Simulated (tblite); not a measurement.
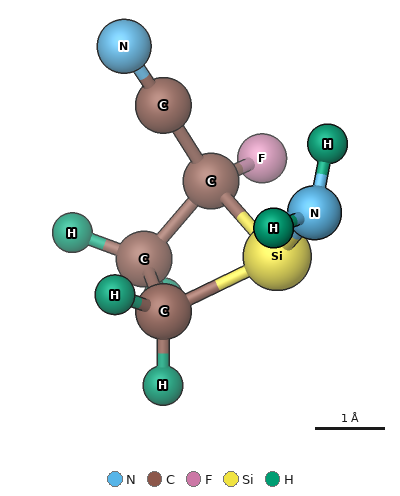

Figure 1. The input geometry (ball-and-stick view, seen at a tilt). Bond lengths as drawn: C–C 1.44 to 1.52 Å, C–F 1.39 Å, C–H 1.10 to 1.12 Å, C–N 1.16 Å, C–Si 1.83 to 1.85 Å, H–N 1.03 Å and N–Si 1.77 Å.

# Run report: C$_{4}$H$_{6}$FN$_{2}$Si, geometry relaxation

- system: C$_{4}$H$_{6}$FN$_{2}$Si, multiplicity 2
- method: GFN2-xTB geometry optimisation, gas phase (tblite 0.8.0)

It belongs to a series of runs on one base structure; here: H removed from Si.

Input:
```
{"job": {"kind": "relax", "xc": "GFN2-xTB", "basis": "xTB"}, "charge": 0, "multiplicity": 2}
N     -0.142300     2.067800     1.886400
C     -0.358900     1.532800     0.883200
C     -0.614600     0.826300    -0.349800
F     -1.169600     1.601800    -1.359600
C     -1.416600    -0.435300    -0.055300
C     -0.239000    -1.385200     0.028700
Si     0.734100    -0.216700    -1.023300
N      2.392400     0.149900    -0.541900
H     -2.090400    -0.674500    -0.887800
H     -1.941200    -0.341300     0.927200
H      0.115700    -1.536400     1.066200
H     -0.495300    -2.351700    -0.427900
H      2.465000     1.170000    -0.406000
H      2.760000    -0.407800     0.237800
```

The first line tells a small driver script what to run in tblite; the rest is the geometry in Å.

Launch command:
```bash
OMP_NUM_THREADS=1 python <driver script> task.json out
```

What the program printed:
```
step      E/eV     max force
  0    -647.48897    4.441
  1    -647.78085    3.448
  2    -647.71652    5.803
  3    -647.91020    1.027
  4    -647.95594    0.766
  5    -648.01326    1.298
  6    -648.03851    0.648
  7    -648.04984    0.338
  8    -648.06660    0.563
  9    -648.08146    0.701
 10    -648.09185    0.441
 11    -648.09804    0.182
 12    -648.10345    0.288
 13    -648.10908    0.397
 14    -648.11481    0.278
 15    -648.11943    0.192
 16    -648.12339    0.269
 17    -648.12766    0.352
 18    -648.13231    0.301
 19    -648.13724    0.241
 20    -648.14188    0.181
 21    -648.14518    0.189
 22    -648.14607    0.341
 23    -648.14869    0.151
 24    -648.14979    0.089
 25    -648.15112    0.109
 26    -648.15184    0.094
 27    -648.15254    0.057
 28    -648.15319    0.079
 29    -648.15392    0.127
 30    -648.15465    0.146
 31    -648.15533    0.117
 32    -648.15598    0.067
 33    -648.15670    0.100
 34    -648.15741    0.127
 35    -648.15796    0.101
 36    -648.15836    0.061
 37    -648.15878    0.078
 38    -648.15944    0.148
 39    -648.16044    0.168
 40    -648.16166    0.131
 41    -648.16262    0.081
 42    -648.16336    0.077
 43    -648.16409    0.112
 44    -648.16497    0.107
 45    -648.16587    0.097
 46    -648.16691    0.114
 47    -648.16820    0.115
 48    -648.16976    0.181
 49    -648.17116    0.129
 50    -648.17200    0.092
 51    -648.17238    0.074
 52    -648.17272    0.058
 53    -648.17316    0.064
 54    -648.17374    0.057
 55    -648.17400    0.064
 56    -648.17424    0.047
 57    -648.17453    0.057
 58    -648.17488    0.066
 59    -648.17529    0.063
 60    -648.17574    0.066
 61    -648.17631    0.088
 62    -648.17718    0.139
 63    -648.17855    0.184
 64    -648.18016    0.159
 65    -648.18152    0.150
 66    -648.18267    0.119
 67    -648.18064    0.322
 68    -648.18438    0.142
 69    -648.18519    0.117
 70    -648.18847    0.121
 71    -648.18966    0.094
 72    -648.19079    0.117
 73    -648.19161    0.110
 74    -648.19232    0.100
 75    -648.19316    0.085
 76    -648.19384    0.101
 77    -648.19440    0.097
 78    -648.19495    0.109
 79    -648.19559    0.053
 80    -648.19614    0.101
 81    -648.19690    0.079
 82    -648.19789    0.088
 83    -648.19869    0.051
 84    -648.19900    0.073
 85    -648.19925    0.087
 86    -648.19963    0.054
 87    -648.19998    0.065
 88    -648.20029    0.069
 89    -648.20046    0.044
 90    -648.20061    0.025
 91    -648.20072    0.032
 92    -648.20082    0.034
 93    -648.20092    0.031
 94    -648.20108    0.041
 95    -648.20126    0.058
 96    -648.20144    0.080
 97    -648.20158    0.068
 98    -648.20168    0.027
 99    -648.20176    0.017
100    -648.20181    0.023
101    -648.20184    0.022
102    -648.20187    0.012
103    -648.20189    0.008
```

Trajectory as extended XYZ (Å, eV, eV/Å), 7 of the 104 frames kept, from step=0 to step=103:
```
14
Properties=species:S:1:pos:R:3:forces:R:3 step=0 energy=-647.48897
N    -0.1423    2.0678    1.8864   -0.1440  -0.7710  -1.2220
C    -0.3589    1.5328    0.8832   -0.0320   0.8950   0.4350
C    -0.6146    0.8263   -0.3498   -1.6250   1.8370   0.5530
F    -1.1696    1.6018   -1.3596   -0.4820   0.6840   0.3300
C    -1.4166   -0.4353   -0.0553   -0.7460   0.2360   1.2560
C    -0.2390   -1.3852    0.0287   -0.6230  -2.2340   0.3450
Si    0.7341   -0.2167   -1.0233    4.2560  -0.6520  -1.0890
N     2.3924    0.1499   -0.5419   -1.1220   0.3020   0.1520
H    -2.0904   -0.6745   -0.8878    0.0700   0.1600   0.4320
H    -1.9412   -0.3413    0.9272   -0.0980  -0.1940  -0.8760
H     0.1157   -1.5364    1.0662   -0.1360  -0.0220  -0.5440
H    -0.4953   -2.3517   -0.4279    0.2000  -0.0110   0.5230
H     2.4650    1.1700   -0.4060    0.5150  -0.8710   0.1670
H     2.7600   -0.4078    0.2378   -0.0320   0.6430  -0.4630
14
Properties=species:S:1:pos:R:3:forces:R:3 step=17 energy=-648.12766
N    -0.0161    2.0820    1.7713   -0.0460  -0.0750  -0.1570
C    -0.3683    1.5750    0.8023    0.2060   0.2220   0.1800
C    -0.7048    0.8582   -0.3789   -0.1090  -0.0810  -0.0100
F    -1.4006    1.6573   -1.2682    0.0380   0.0360  -0.0770
C    -1.4414   -0.4458   -0.0406    0.0140  -0.0270  -0.0480
C    -0.2800   -1.4459   -0.0198    0.0170   0.0820  -0.0110
Si    0.8436   -0.2423   -1.0374   -0.1420   0.0910   0.0840
N     2.3415    0.2166   -0.3424   -0.0460   0.0120   0.0770
H    -2.1384   -0.6638   -0.8513    0.0070   0.0000   0.0320
H    -1.9971   -0.3893    0.8978    0.0240  -0.0380  -0.0330
H     0.1100   -1.5596    0.9908    0.0140  -0.1040   0.0330
H    -0.5545   -2.4241   -0.4007    0.0920  -0.0400  -0.0170
H     2.6938    1.1597   -0.3815   -0.0270  -0.0690  -0.0130
H     2.9118   -0.3785    0.2364   -0.0410  -0.0100  -0.0400
14
Properties=species:S:1:pos:R:3:forces:R:3 step=34 energy=-648.15741
N     0.0213    2.1635    1.7175   -0.0340  -0.0270  -0.0850
C    -0.3517    1.6163    0.7800    0.0220   0.0700   0.1040
C    -0.7236    0.8636   -0.3705   -0.0160  -0.0410  -0.0150
F    -1.4295    1.6467   -1.2677   -0.0010  -0.0080  -0.0310
C    -1.4329   -0.4560   -0.0300   -0.0140   0.0040  -0.0040
C    -0.2622   -1.4501   -0.0346   -0.0490   0.0560   0.0010
Si    0.8241   -0.2064   -1.0274   -0.0110   0.0170  -0.0290
N     2.2507    0.2533   -0.1865    0.0440  -0.0230   0.0170
H    -2.1376   -0.6748   -0.8335    0.0020   0.0050   0.0190
H    -1.9805   -0.4138    0.9123    0.0270  -0.0300   0.0210
H     0.1252   -1.6073    0.9724    0.0150  -0.0210  -0.0210
H    -0.5161   -2.4190   -0.4561    0.0130   0.0230   0.0010
H     2.7271    1.1192   -0.3790   -0.0310   0.0080   0.0100
H     2.8852   -0.4356    0.1810    0.0330  -0.0320   0.0150
14
Properties=species:S:1:pos:R:3:forces:R:3 step=52 energy=-648.17272
N    -0.0677    2.3725    1.6142   -0.0110  -0.0270  -0.0330
C    -0.4107    1.7250    0.7310    0.0330   0.0080   0.0330
C    -0.7336    0.8737   -0.3635   -0.0180  -0.0210  -0.0190
F    -1.4640    1.5667   -1.3174   -0.0010   0.0250  -0.0220
C    -1.4028   -0.4554    0.0264    0.0190  -0.0010  -0.0020
C    -0.2456   -1.4570   -0.1067   -0.0230   0.0020   0.0270
Si    0.8339   -0.1612   -1.0322   -0.0120  -0.0060  -0.0230
N     2.2491    0.1825   -0.1144   -0.0180   0.0070   0.0110
H    -2.1947   -0.6564   -0.6966    0.0260  -0.0090   0.0170
H    -1.8413   -0.4273    1.0249    0.0250  -0.0070  -0.0070
H     0.1823   -1.7026    0.8643    0.0040  -0.0260   0.0290
H    -0.5191   -2.3887   -0.5930   -0.0450   0.0240  -0.0270
H     2.7068    1.0777   -0.1535   -0.0090   0.0520   0.0000
H     2.9067   -0.5499    0.0944    0.0300  -0.0210   0.0150
14
Properties=species:S:1:pos:R:3:forces:R:3 step=69 energy=-648.18519
N    -0.0824    2.4728    1.5066    0.0530   0.0700   0.0780
C    -0.4027    1.7780    0.6527   -0.0070  -0.0260  -0.1000
C    -0.7020    0.8595   -0.3923    0.0110  -0.0220  -0.0060
F    -1.4446    1.4745   -1.3905    0.0140   0.0300  -0.0090
C    -1.3571   -0.4447    0.0915   -0.0220  -0.0220  -0.0070
C    -0.2685   -1.4989   -0.1671   -0.0450  -0.0210   0.0230
Si    0.8620   -0.1940   -1.0227   -0.0140  -0.0170  -0.0100
N     2.2287    0.1676   -0.0367   -0.0140   0.0140   0.0010
H    -2.2447   -0.6331   -0.5118   -0.0210   0.0270  -0.0020
H    -1.6574   -0.3695    1.1376    0.0470  -0.0890  -0.0060
H     0.1561   -1.9020    0.7508   -0.0030   0.0210   0.0170
H    -0.6285   -2.3358   -0.7598    0.0150   0.0050  -0.0010
H     2.5551    1.1159    0.0634    0.0060  -0.0020   0.0260
H     2.9856   -0.4907    0.0562   -0.0200   0.0330  -0.0040
14
Properties=species:S:1:pos:R:3:forces:R:3 step=86 energy=-648.19963
N    -0.0142    2.6397    1.2840    0.0120   0.0050   0.0260
C    -0.3725    1.8549    0.5269    0.0220  -0.0320  -0.0380
C    -0.6691    0.8306   -0.4139   -0.0130  -0.0150  -0.0190
F    -1.4312    1.3378   -1.4594   -0.0150  -0.0110   0.0020
C    -1.2901   -0.4487    0.1741   -0.0100   0.0220  -0.0150
C    -0.3170   -1.5522   -0.2684   -0.0060   0.0240   0.0010
Si    0.8953   -0.2384   -1.0066   -0.0010  -0.0060   0.0070
N     2.1835    0.1520    0.0682    0.0000  -0.0310  -0.0090
H    -2.2940   -0.5856   -0.2300    0.0180   0.0140   0.0370
H    -1.3470   -0.3763    1.2599   -0.0310   0.0020   0.0060
H     0.0679   -2.1389    0.5630    0.0360   0.0100  -0.0060
H    -0.7679   -2.2393   -0.9793    0.0090  -0.0100  -0.0200
H     2.2856    1.0858    0.4344   -0.0040   0.0300   0.0230
H     3.0702   -0.3219    0.0249   -0.0180  -0.0020   0.0060
14
Properties=species:S:1:pos:R:3:forces:R:3 step=103 energy=-648.20189
N     0.0317    2.6234    1.2618    0.0000   0.0020  -0.0030
C    -0.3552    1.8543    0.5020    0.0020   0.0020   0.0010
C    -0.6751    0.8301   -0.4295   -0.0010  -0.0020   0.0020
F    -1.4547    1.3241   -1.4664    0.0020   0.0030   0.0060
C    -1.2812   -0.4456    0.1797   -0.0030  -0.0030  -0.0070
C    -0.3155   -1.5488   -0.2795    0.0030   0.0030  -0.0020
Si    0.8942   -0.2342   -1.0187    0.0000   0.0010  -0.0030
N     2.1618    0.1528    0.0800    0.0040   0.0000   0.0010
H    -2.2938   -0.5846   -0.1988   -0.0040  -0.0010   0.0060
H    -1.3176   -0.3676    1.2664    0.0010   0.0010  -0.0040
H     0.0851   -2.1389    0.5418    0.0010  -0.0030   0.0040
H    -0.7731   -2.2315   -0.9908    0.0010  -0.0010  -0.0010
H     2.2372    1.0733    0.4872   -0.0010  -0.0040  -0.0040
H     3.0557   -0.3072    0.0427   -0.0040   0.0030   0.0050
```

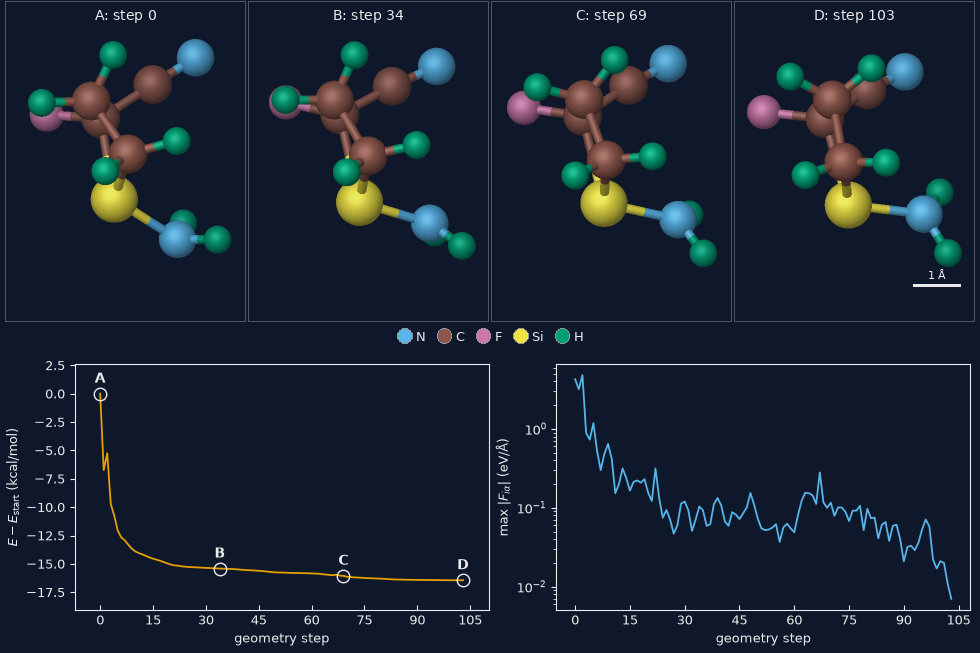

Figure 2. Frames of the relaxation (ball-and-stick view, seen at a tilt) above the curves, on which the letters mark them (steps are counted from 0).

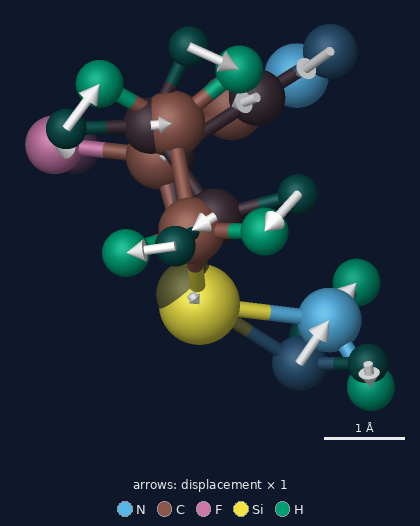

Figure 3. Start (faint) and end (solid) with the displacements as white arrows, at true length (ball-and-stick view, seen at a tilt). The two geometries are laid on each other by the best rigid fit. The largest move after the best rigid fit is that of H13, 0.94 Å. Largest moves by element: H 0.94 Å, N 0.85 Å, C 0.50 Å, F 0.41 Å, Si 0.17 Å. Among the contacts that change: C3–Si7 1.833 → 1.986 Å, C6–Si7 1.849 → 1.933 Å, Si7–N8 1.765 → 1.722 Å, C5–H10 1.118 → 1.090 Å. Among the angles that change: Si7–N8–H13 107.9° → 121.2°, C3–Si7–N8 118.2° → 105.8°, C6–Si7–N8 118.1° → 111.7°. After 103 geometry steps the energy has fallen by 16.4 kcal/mol. Largest force component: 4.3 eV/Å at the start, 0.007 eV/Å at the end. (Atoms are counted from 1 in the order of the input.)

Results in brief:

```csv
quantity,value
outcome,converged
total energy,−648.2019 eV
hardware,"1 CPU thread, shared host"
wall time,0.71 s
peak memory,0.17 GiB
```

Hardware used: one thread of Arm Neoverse V1. The machine was shared with other jobs.
